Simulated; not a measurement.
# Band structure of MoTeS

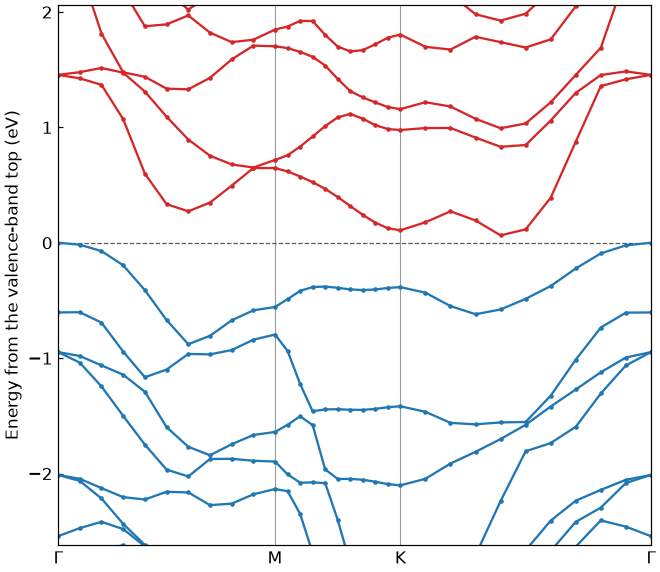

Two layers of MoTeS, with a = 3.324 Å in the plane. The plot shows bands taken from a PBE calculation by the program (a plane-wave cutoff of 420 eV and 6 × 6 × 1 k-points). Dots are the computed points. Zero is the top of the valence band.

On the lines shown, the highest filled state is at Γ, the lowest empty one between K and Γ (about 40 % of the way from K). That makes an indirect gap of 0.06 eV. Vertical transitions start at 0.49 eV, at K. Spin–orbit coupling is left out.

| point | highest filled (eV) | lowest empty (eV) | difference (eV) |
| --- | --- | --- | --- |
| Γ | 0.00 | 1.45 | 1.45 |
| M | −0.56 | 0.65 | 1.20 |
| K | −0.38 | 0.11 | 0.49 |

Run time: 11 s on 8 threads of Arm Neoverse N1, shared host (SCF and bands, PBE, TeMoS, 6 atoms, k-mesh 6×6×1, cutoff 420 eV).
